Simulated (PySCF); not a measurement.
## GeBSi$_{3}$NH$_{10}$: EPR calculation

System: GeBSi$_{3}$NH$_{10}$, multiplicity 3.
Method: UKS BHandHLYP, IGLO-III on B N Si, def2-TZVP-core on Ge, pcH-1 on H, non-relativistic, mean-field spin-orbit, GIAO (PySCF 2.14.0).

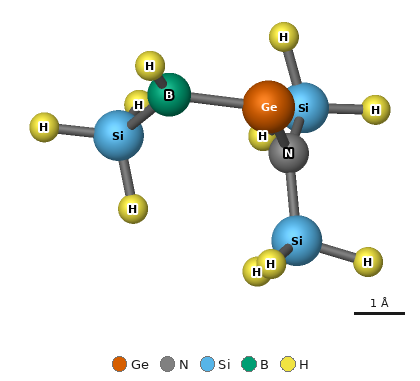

Figure 1. The input geometry (ball-and-stick view, seen at a tilt). Sticks mark near contacts. Bond lengths as drawn: B–Ge 2.02 Å, B–H 1.20 Å, B–Si 2.01 Å, Ge–N 1.87 Å, H–Si 1.49 to 1.50 Å and N–Si 1.76 Å.

Input file:
```
{"job": {"kind": "epr", "xc": "BHandHLYP"}, "charge": 0, "multiplicity": 3}
Ge    -0.044298     1.960905    -0.263937
N     -1.040061     0.393706    -0.046914
Si    -1.545153    -0.504705    -1.472520
Si    -1.524812    -0.095954     1.571057
B      1.944849     1.616303    -0.228400
Si     2.321154    -0.338489     0.037807
H     -3.014343    -0.371492    -1.719381
H     -0.806133     0.047981    -2.647890
H     -1.228515    -1.954640    -1.300193
H     -2.995532     0.075840     1.783918
H     -0.791288     0.764379     2.548411
H     -1.184820    -1.533479     1.795108
H      2.689407     2.552659    -0.366329
H      3.785921    -0.650540     0.081886
H      1.709997    -0.825811     1.318142
H      1.712336    -1.148609    -1.068398
```

The first line tells a small driver script what to run in PySCF; the rest is the geometry in Å.

Run on 1 CPU thread, shared host.

Launched with:
```bash
OMP_NUM_THREADS=1 python <driver script> task.json out
```

Output:
```
UKS, coarse grid
  cycle   1  E = -3030.96038348  |g| = 1.09e+00
  cycle   2  E = -3030.95222136  |g| = 6.71e-01
  cycle   3  E = -3031.02717277  |g| = 2.91e-01
  cycle   4  E = -3031.05190649  |g| = 6.51e-02
  cycle   5  E = -3031.05362154  |g| = 1.53e-02
  cycle   6  E = -3031.05379832  |g| = 3.89e-03
  cycle   7  E = -3031.05383980  |g| = 2.28e-03
  cycle   8  E = -3031.05385983  |g| = 1.32e-03
  cycle   9  E = -3031.05386759  |g| = 9.18e-04
UKS, final grid
  cycle   1  E = -3031.05391374  |g| = 5.01e-04
  cycle   2  E = -3031.05391457  |g| = 4.84e-04
  cycle   3  E = -3031.05391487  |g| = 2.56e-04
  cycle   4  E = -3031.05391538  |g| = 1.76e-04
  cycle   5  E = -3031.05391544  |g| = 3.72e-05
  cycle   6  E = -3031.05391544  |g| = 1.42e-05
E = -3031.05391544 Eh   <S^2> = 2.0083 (exact 2.0000)
g shifts (ppm)      1          2          3
  rmc          -136       -136       -136
  gc             17         10        -14
  oz_so      -23148      -1710       3705
  total      -23266      -1835       3555
hyperfine (MHz)  atom isotope    a_iso     a_fc   dipolar eigenvalues
    0  73Ge     -58.56     -61.67    -15.77    -10.72     26.49
    1   14N       9.19       9.05     -3.71     -2.87      6.58
    2  29Si      -8.03      -8.06     -1.27      0.32      0.95
    3  29Si      -8.08      -8.11     -1.27      0.31      0.96
    4   11B      51.66      52.24    -17.94      7.42     10.52
    5  29Si      -7.98      -7.97     -6.17      2.87      3.29
    6    1H       1.32       1.32     -0.99     -0.78      1.77
    7    1H       2.02       2.01     -1.80     -1.19      2.99
    8    1H       6.62       6.63     -0.84     -0.77      1.61
    9    1H       1.38       1.38     -0.98     -0.78      1.76
   10    1H       2.03       2.02     -1.81     -1.19      2.99
   11    1H       6.65       6.66     -0.84     -0.76      1.61
   12    1H     -19.75     -19.60     -5.36     -4.28      9.64
   13    1H      17.63      17.63     -1.47     -0.73      2.19
   14    1H      12.98      12.99     -1.76     -0.91      2.66
   15    1H      13.42      13.43     -1.76     -0.90      2.66
zero-field splitting (cm-1)  D = 33.4393  E = 2.0137  (spin-spin 0.1410, spin-orbit 33.3205)
```

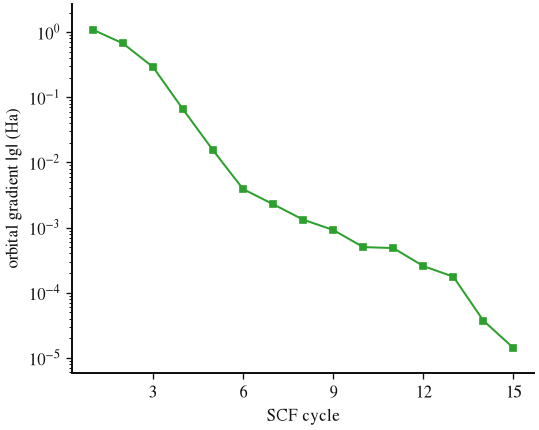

Figure 2. Convergence of the self-consistent field: orbital gradient |g| against the SCF cycle. All cycles printed in the log are drawn one after another.

Key numbers:

| quantity | value |
| --- | --- |
| outcome | converged |
| total energy | −3031.053915 hartree |
| ⟨S²⟩ | 2.008 |
| isotropic g | 1.9951 |
| wall time | 8.1 min |
| peak memory | 1.9 GiB |

Hardware: one thread of Intel Xeon Platinum 8259CL. The machine was shared with other jobs.
